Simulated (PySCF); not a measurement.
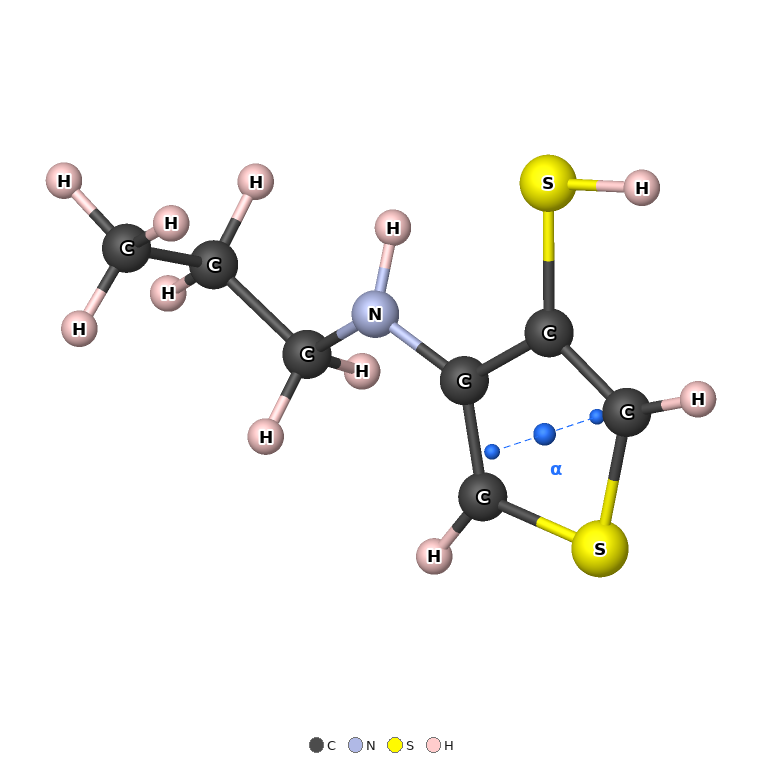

The small points mark where nucleus-independent chemical shifts (NICS) were computed: at the centre of each lettered ring and 1 Å above and below it. Computed geometry: GFN2-xTB optimisation. No frequency run is at hand to confirm it as a minimum. Properties computed with GIAO PBE0/pcSseg-1 NMR shielding, non-relativistic, gas phase (PySCF 2.14.0).

Give NICS(0), NICS(1) and the out-of-plane component NICS(1)zz for each ring (means of the two sides).

```csv
ring,members,NICS(0),NICS(1),NICS(1)zz
α,C4S,−13.0,−10.2,−22.1
```

Values in ppm.

**What do the values say about the ring currents?**

Ring α: diatropic, as in an aromatic ring. NICS is one index among several.

The PBE0/pcSseg-1 NMR shielding run behind this (21 atoms in its input) took 95 s of wall time on one thread of Intel Xeon at 2.7 GHz, with a peak memory of 1.1 GiB. The host was shared with other jobs, which can slow a run.
